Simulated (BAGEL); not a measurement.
**A workflow on C3H9P (trimethylphosphine)**

Wanted: a series of 15 runs (PBE0/6-31G*, RI-MP2/6-31G*) of C3H9P. 

The calculation is run with BAGEL 1.2.2.

1 further run of the same task is left out (set aside as unsound or not needed).

## 1. The molecule

The species is C3H9P (13 atoms), meant as a singlet with charge 0. As SMILES, `CP(C)C`. One bond was lengthened or shortened from a relaxed shape.

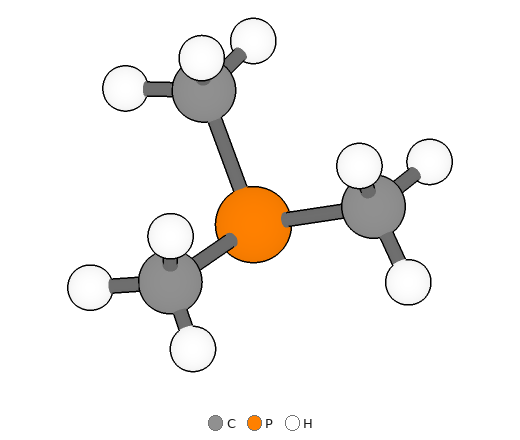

Viewed from a chosen angle; carbon grey, phosphorus orange, hydrogen white.

## 2. The energy at PBE0/6-31G(d) (density fitting with svp-jkfit, spherical functions) (run 1)

The input, input.json:

```json
{ "bagel": [

{
  "title": "molecule",
  "basis": "6-31gs.json",
  "df_basis": "svp-jkfit",
  "angstrom": "false",
  "geometry": [
    { "atom": "C", "xyz": [    -1.11307325,     2.71618651,    -1.36400621 ] },
    { "atom": "P", "xyz": [     1.06288969,     0.01017429,    -1.51053557 ] },
    { "atom": "C", "xyz": [     2.09498251,    -0.06537697,     1.80727548 ] },
    { "atom": "C", "xyz": [    -1.25223269,    -2.58099928,    -1.44118262 ] },
    { "atom": "H", "xyz": [    -1.98254947,     2.85206915,    -2.88152998 ] },
    { "atom": "H", "xyz": [    -0.03341603,     4.45588727,    -1.10409328 ] },
    { "atom": "H", "xyz": [    -2.48083813,     2.54129235,     0.17721663 ] },
    { "atom": "H", "xyz": [     0.50200008,    -0.04088611,     3.12581299 ] },
    { "atom": "H", "xyz": [     3.21319015,    -1.76732100,     2.14296643 ] },
    { "atom": "H", "xyz": [     3.30401038,     1.56279217,     2.19071981 ] },
    { "atom": "H", "xyz": [    -0.26543660,    -4.38230512,    -1.23788588 ] },
    { "atom": "H", "xyz": [    -2.28421212,    -2.63164394,    -3.22784308 ] },
    { "atom": "H", "xyz": [    -2.60718521,    -2.38201112,     0.10841170 ] }
  ]
},

{ "title": "ks", "xc_func": "pbe0" },

{ "title": "print", "file": "orbitals.molden", "orbitals": "true" }

]}
```

The basis set 6-31G* is read from a file made from the Basis Set Exchange's data (not shown).

Launch:

```sh
$ BAGEL_NUM_THREADS=1 BAGEL input.json > input.out
```

Output:

```text
* using 1 threads per process

  ===============================================================
  ===============================================================

  *** Geometry ***

  { "atom" : "C", "xyz" : [     -1.113073,      2.716187,     -1.364006 ] },
  { "atom" : "P", "xyz" : [      1.062890,      0.010174,     -1.510536 ] },
  { "atom" : "C", "xyz" : [      2.094983,     -0.065377,      1.807275 ] },
[... 9 lines of this table left out ...]
  { "atom" : "H", "xyz" : [     -2.607185,     -2.382011,      0.108412 ] },

  Number of auxiliary basis functions:      515

  Since a DF basis is specified, we compute 2- and 3-index integrals:
    o Being stored without compression. Storage requirement is 0.025 GB

  Number of basis functions:       78
  Number of electrons      :       42

    * METHOD: MOLECULE                             0.25

  *** Kohn-Sham DFT ***

    * Removing 25343 points whose weight is below 1.00e-10
    * Grid points: 168435

  === Nuclear Repulsion ===
   178.7434616753

       - DIIS with orbital gradients will be used.

  === KS iteration (pbe0 / 6-31gs.json) ===
      0       -406.09756121          0.12608158           0.41
      1       -367.24961950          0.16838195           0.39
      2       -404.90313624          0.13790858           0.39
[... 16 lines of this table left out ...]
     19       -460.76650218          0.00000000           0.39
    * SCF iteration converged.

    * Permanent dipole moment:
           (    0.410511,    -0.010746,    -0.393031) a.u.

    * METHOD: KS                                   8.80

    * METHOD: PRINT                                0.01

  ===============================================================
```

Wall time 9.3 s (1 thread of Arm Neoverse V2, shared host); peak memory 0.6 GiB.

## 3. Bond 5-1 at 1.092 A: the energy at RI-MP2/6-31G(d) (density fitting with svp-jkfit, spherical functions) (run 2)

The input, mp2.json:

```json
{ "bagel" : [

{
  "title" : "molecule",
  "basis" : "6-31gs.json",
  "df_basis" : "svp-jkfit",
  "angstrom" : false,
  "geometry" : [
    { "atom" : "C", "xyz" : [    -0.95955946,     2.69219454,    -1.09607328 ] },
    { "atom" : "P", "xyz" : [     1.21640348,    -0.01381768,    -1.24260264 ] },
    { "atom" : "C", "xyz" : [     2.24849630,    -0.08936893,     2.07520841 ] },
    { "atom" : "C", "xyz" : [    -1.09871889,    -2.60499124,    -1.17324969 ] },
    { "atom" : "H", "xyz" : [    -1.98254947,     2.85206915,    -2.88152998 ] },
    { "atom" : "H", "xyz" : [     0.12009776,     4.43189531,    -0.83616035 ] },
    { "atom" : "H", "xyz" : [    -2.32732433,     2.51730039,     0.44514956 ] },
    { "atom" : "H", "xyz" : [     0.65551387,    -0.06487808,     3.39374592 ] },
    { "atom" : "H", "xyz" : [     3.36670394,    -1.79131297,     2.41089936 ] },
    { "atom" : "H", "xyz" : [     3.45752418,     1.53880020,     2.45865274 ] },
    { "atom" : "H", "xyz" : [    -0.11192281,    -4.40629708,    -0.96995296 ] },
    { "atom" : "H", "xyz" : [    -2.13069833,    -2.65563590,    -2.95991015 ] },
    { "atom" : "H", "xyz" : [    -2.45367142,    -2.40600308,     0.37634463 ] }
  ]
},

{
  "title" : "hf"
},

{
  "title" : "mp2",
  "ncore" : 8
}

]}
```

The basis set 6-31G* is read from a file made from the Basis Set Exchange's data (not shown).

Launch:

```sh
$ BAGEL_NUM_THREADS=1 BAGEL mp2.json > mp2.out
```

Output:

```text
* using 1 threads per process

  ===============================================================
  ===============================================================

  *** Geometry ***

  { "atom" : "C", "xyz" : [     -0.959559,      2.692195,     -1.096073 ] },
  { "atom" : "P", "xyz" : [      1.216403,     -0.013818,     -1.242603 ] },
  { "atom" : "C", "xyz" : [      2.248496,     -0.089369,      2.075208 ] },
[... 9 lines of this table left out ...]
  { "atom" : "H", "xyz" : [     -2.453671,     -2.406003,      0.376345 ] },

[... 23 lines left out ...]
    * SCF iteration converged.
[... 1 line left out ...]
    * Permanent dipole moment:
[... 2 lines left out ...]
    * METHOD: HF                                   0.76

  *** RHF ***

  === Nuclear Repulsion ===
   177.9485577623

      * DIIS with orbital gradients will be used.

  === RHF iteration (6-31gs.json) ===
      0       -459.56445987          0.00000000           0.05
    * SCF iteration converged.

    * Permanent dipole moment:
           (    0.368055,    -0.004191,    -0.376006) a.u.

  === DF-MP2 calculation ===

    * freezing 8 orbitals
    * 3-index integral transformation done
    * assembly done

      MP2 correlation energy:   -0.4975757152      0.04

      MP2 total energy:       -460.0620355822

    * METHOD: MP2                                  0.17

  ===============================================================
```

Run time: 1.3 s. Hardware: 1 thread of Arm Neoverse V2, shared host; peak memory 0.15 GiB.

Runs 3 to 10 aren't shown in full; the table further down has their settings and results.

## 4. Bond 5-1 at 2.075 A: the energy at PBE0/6-31G(d) (density fitting with svp-jkfit, spherical functions) (run 11)

The input, calc.json:

```json
{ "bagel" : [

{
  "title" : "molecule",
  "basis" : "6-31gs.json",
  "df_basis" : "svp-jkfit",
  "angstrom" : "false",
  "geometry" : [
    { "atom" : "C", "xyz" : [ -0.03894159,  2.54831836,  0.51070793 ] },
    { "atom" : "P", "xyz" : [  2.13702135, -0.15769387,  0.36417857 ] },
    { "atom" : "C", "xyz" : [  3.16911417, -0.23324512,  3.68198962 ] },
    { "atom" : "C", "xyz" : [ -0.17810102, -2.74886743,  0.43353152 ] },
    { "atom" : "H", "xyz" : [ -1.98254947,  2.85206915, -2.88152998 ] },
    { "atom" : "H", "xyz" : [  1.04071564,  4.28801912,  0.77062086 ] },
    { "atom" : "H", "xyz" : [ -1.40670646,  2.37342420,  2.05193077 ] },
    { "atom" : "H", "xyz" : [  1.57613174, -0.20875427,  5.00052713 ] },
    { "atom" : "H", "xyz" : [  4.28732181, -1.93518916,  4.01768057 ] },
    { "atom" : "H", "xyz" : [  4.37814205,  1.39492402,  4.06543395 ] },
    { "atom" : "H", "xyz" : [  0.80869507, -4.55017327,  0.63682826 ] },
    { "atom" : "H", "xyz" : [ -1.21008045, -2.79951209, -1.35312894 ] },
    { "atom" : "H", "xyz" : [ -1.53305355, -2.54987927,  1.98312584 ] }
  ]
},
{
  "title" : "ks",
  "xc_func" : "pbe0"
},
{
  "title" : "print",
  "file" : "orbitals.molden",
  "orbitals" : "true"
}

]}
```

The basis set 6-31G* is read from a file made from the Basis Set Exchange's data (not shown).

Launch:

```sh
$ BAGEL_NUM_THREADS=1 BAGEL calc.json > calc.out
```

Output:

```text
* using 1 threads per process

  ===============================================================
  ===============================================================

  *** Geometry ***

  { "atom" : "C", "xyz" : [     -0.038942,      2.548318,      0.510708 ] },
  { "atom" : "P", "xyz" : [      2.137021,     -0.157694,      0.364179 ] },
  { "atom" : "C", "xyz" : [      3.169114,     -0.233245,      3.681990 ] },
[... 9 lines of this table left out ...]
  { "atom" : "H", "xyz" : [     -1.533054,     -2.549879,      1.983126 ] },

  Number of auxiliary basis functions:      515

  Since a DF basis is specified, we compute 2- and 3-index integrals:
    o Being stored without compression. Storage requirement is 0.025 GB

  Number of basis functions:       78
  Number of electrons      :       42

    * METHOD: MOLECULE                             0.25

  *** Kohn-Sham DFT ***

    * Removing 24108 points whose weight is below 1.00e-10
    * Grid points: 169670

  === Nuclear Repulsion ===
   175.1627048131

       - DIIS with orbital gradients will be used.

  === KS iteration (pbe0 / 6-31gs.json) ===
      0       -406.79569475          0.12337663           0.41
      1       -370.65727656          0.16178326           0.39
      2       -406.65051154          0.15307297           0.39
[... 16 lines of this table left out ...]
     19       -460.64682444          0.00000000           0.40
    * SCF iteration converged.

    * Permanent dipole moment:
           (    0.131183,     0.129240,    -0.793112) a.u.

    * METHOD: KS                                   8.97

    * METHOD: PRINT                                0.01

  ===============================================================
```

Wall time 9.6 s (1 thread of Arm Neoverse V2, shared host); peak memory 0.6 GiB.

Runs 12 to 14 aren't shown in full; the table further down has their settings and results.

## 5. Bond 5-1 at 3.058 A: the energy at PBE0/6-31G(d) (density fitting with svp-jkfit, spherical functions) (run 15)

The input, job.json:

```json
{ "bagel": [

{
  "title": "molecule",
  "basis": "6-31gs.json",
  "df_basis": "svp-jkfit",
  "geometry": [
    { "atom": "C", "xyz": [  0.88176700,  2.40442894,  2.11765166 ] },
    { "atom": "P", "xyz": [  3.05772994, -0.30158328,  1.97112230 ] },
    { "atom": "C", "xyz": [  4.08982276, -0.37713453,  5.28893335 ] },
    { "atom": "C", "xyz": [  0.74260756, -2.89275685,  2.04047525 ] },
    { "atom": "H", "xyz": [ -1.98254947,  2.85206915, -2.88152998 ] },
    { "atom": "H", "xyz": [  1.96142422,  4.14412971,  2.37756459 ] },
    { "atom": "H", "xyz": [ -0.48599788,  2.22953479,  3.65887449 ] },
    { "atom": "H", "xyz": [  2.49684033, -0.35264368,  6.60747086 ] },
    { "atom": "H", "xyz": [  5.20803040, -2.07907857,  5.62462430 ] },
    { "atom": "H", "xyz": [  5.29885063,  1.25103460,  5.67237768 ] },
    { "atom": "H", "xyz": [  1.72940365, -4.69406269,  2.24377198 ] },
    { "atom": "H", "xyz": [ -0.28937187, -2.94340151,  0.25381478 ] },
    { "atom": "H", "xyz": [ -0.61234496, -2.69376869,  3.59006957 ] }
  ]
},
{ "title": "ks", "xc_func": "pbe0" },
{ "title": "print", "file": "orbitals.molden", "orbitals": "true" }

]}
```

The basis set 6-31G* is read from a file made from the Basis Set Exchange's data (not shown).

Launch:

```sh
$ BAGEL_NUM_THREADS=1 BAGEL job.json > job.out
```

Output:

```text
* using 1 threads per process

  ===============================================================
  ===============================================================

  *** Geometry ***

  { "atom" : "C", "xyz" : [      0.881767,      2.404429,      2.117652 ] },
  { "atom" : "P", "xyz" : [      3.057730,     -0.301583,      1.971122 ] },
  { "atom" : "C", "xyz" : [      4.089823,     -0.377135,      5.288933 ] },
[... 9 lines of this table left out ...]
  { "atom" : "H", "xyz" : [     -0.612345,     -2.693769,      3.590070 ] },

  Number of auxiliary basis functions:      515

  Since a DF basis is specified, we compute 2- and 3-index integrals:
    o Being stored without compression. Storage requirement is 0.025 GB

  Number of basis functions:       78
  Number of electrons      :       42

    * METHOD: MOLECULE                             0.24

  *** Kohn-Sham DFT ***

    * Removing 23607 points whose weight is below 1.00e-10
    * Grid points: 170171

  === Nuclear Repulsion ===
   173.6795931464

       - DIIS with orbital gradients will be used.

  === KS iteration (pbe0 / 6-31gs.json) ===
      0       -406.78754965          0.12336288           0.40
      1       -371.69692482          0.16012497           0.38
      2       -406.52438779          0.13033537           0.39
[... 19 lines of this table left out ...]
     22       -460.55837227          0.00000001           0.40
    * SCF iteration converged.

    * Permanent dipole moment:
           (   -0.177497,     0.284690,    -1.219327) a.u.

    * METHOD: KS                                   9.94

    * METHOD: PRINT                                0.01

  ===============================================================
```

Run time: 11 s. Hardware: 1 thread of Arm Neoverse V2, shared host; peak memory 0.61 GiB.

## 6. All runs side by side

| run | level | frozen core orbitals | partner | energy (Eh) | dipole moment (D) | HOMO energy (eV) | LUMO energy (eV) | wall time |
| --- | --- | --- | --- | --- | --- | --- | --- | --- |
| 1 | PBE0/6-31G* (density fitting with svp-jkfit, spherical functions) | – | bond 5-1 at 0.928 A | -460.766502 | 1.44 | -6.14 | 2.06 | 9.3 s |
| 2 | RI-MP2/6-31G* (density fitting with svp-jkfit, spherical functions) | 8 | bond 5-1 at 1.092 A | -460.062036 | – | – | – | 1.3 s |
| 3 | PBE0/6-31G* (density fitting with svp-jkfit, spherical functions) | – | bond 5-1 at 1.092 A | -460.790868 | 1.45 | -6.14 | 2.10 | 7.8 s |
| 4 | RI-MP2/6-31G* (density fitting with svp-jkfit, spherical functions) | 8 | bond 5-1 at 1.256 A | -460.049589 | – | – | – | 1.4 s |
| 5 | PBE0/6-31G* (density fitting with svp-jkfit, spherical functions) | – | bond 5-1 at 1.256 A | -460.778910 | 1.47 | -6.16 | 2.01 | 8.7 s |
| 6 | RI-MP2/6-31G* (density fitting with svp-jkfit, spherical functions) | 8 | bond 5-1 at 1.474 A | -460.013970 | – | – | – | 1.4 s |
| 7 | PBE0/6-31G* (density fitting with svp-jkfit, spherical functions) | – | bond 5-1 at 1.474 A | -460.744102 | 1.55 | -6.19 | 1.06 | 8.7 s |
| 8 | RI-MP2/6-31G* (density fitting with svp-jkfit, spherical functions) | 8 | bond 5-1 at 1.747 A | -459.965734 | – | – | – | 1.4 s |
| 9 | PBE0/6-31G* (density fitting with svp-jkfit, spherical functions) | – | bond 5-1 at 1.747 A | -460.696419 | 1.73 | -6.24 | -0.55 | 8.7 s |
| 10 | RI-MP2/6-31G* (density fitting with svp-jkfit, spherical functions) | 8 | bond 5-1 at 2.075 A | -459.916496 | – | – | – | 1.5 s |
| 11 | PBE0/6-31G* (density fitting with svp-jkfit, spherical functions) | – | bond 5-1 at 2.075 A | -460.646824 | 2.07 | -6.31 | -1.97 | 9.6 s |
| 12 | RI-MP2/6-31G* (density fitting with svp-jkfit, spherical functions) | 8 | bond 5-1 at 2.512 A | -459.869903 | – | – | – | 1.6 s |
| 13 | PBE0/6-31G* (density fitting with svp-jkfit, spherical functions) | – | bond 5-1 at 2.512 A | -460.597630 | 2.60 | -6.37 | -3.15 | 9.3 s |
| 14 | RI-MP2/6-31G* (density fitting with svp-jkfit, spherical functions) | 8 | bond 5-1 at 3.058 A | -459.839844 | – | – | – | 1.8 s |
| 15 | PBE0/6-31G* (density fitting with svp-jkfit, spherical functions) | – | bond 5-1 at 3.058 A | -460.558372 | 3.21 | -6.19 | -3.95 | 11 s |

## 7. What came out

```
                                  quantity          value
 bond 5-1 at 3.058 A, run 15: total energy  -460.55837 Eh
bond 5-1 at 3.058 A, run 15: dipole moment         3.21 D
  bond 5-1 at 3.058 A, run 15: HOMO energy       -6.19 eV
  bond 5-1 at 3.058 A, run 15: LUMO energy       -3.95 eV
bond 5-1 at 3.058 A, run 15: HOMO–LUMO gap        2.24 eV
```

What this shows: In runs 10, 11, 12, 13, 14, 15 a closed-shell determinant meets a far-stretched bond, which it describes badly. All runs together took 83 s, the longest 11 s.
